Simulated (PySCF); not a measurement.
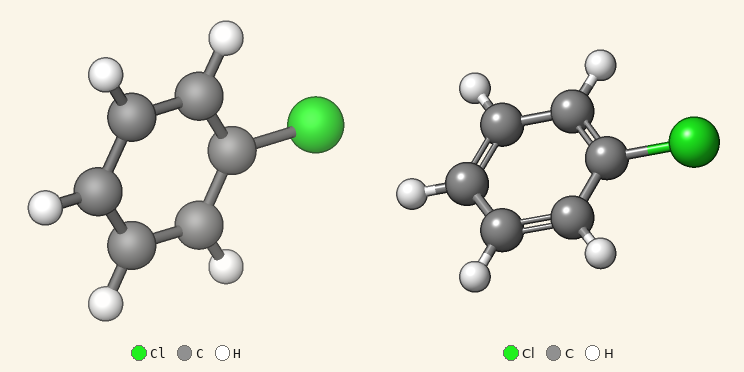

Two views of one molecule.

Computed geometry: PBE0-D3(BJ)/def2-SVP optimisation. No frequency run is at hand to confirm it as a minimum.

What does the picture show?

It has 12 atoms: 6 carbon, 5 hydrogen and 1 chlorine (C₆H₅Cl). SMILES: `Clc1ccccc1`. Independent rings (smallest set): 1 of 6 members, 1 of them aromatic. Among its groups: C–Cl bond. This geometry has C2v symmetry. All atoms lie on one plane. Coordination: 6 C trigonal planar.

Timing: the PBE0-D3(BJ)/def2-SVP geometry optimisation behind this (12 atoms in its input) took 29 s of wall time on one thread (processor not recorded).
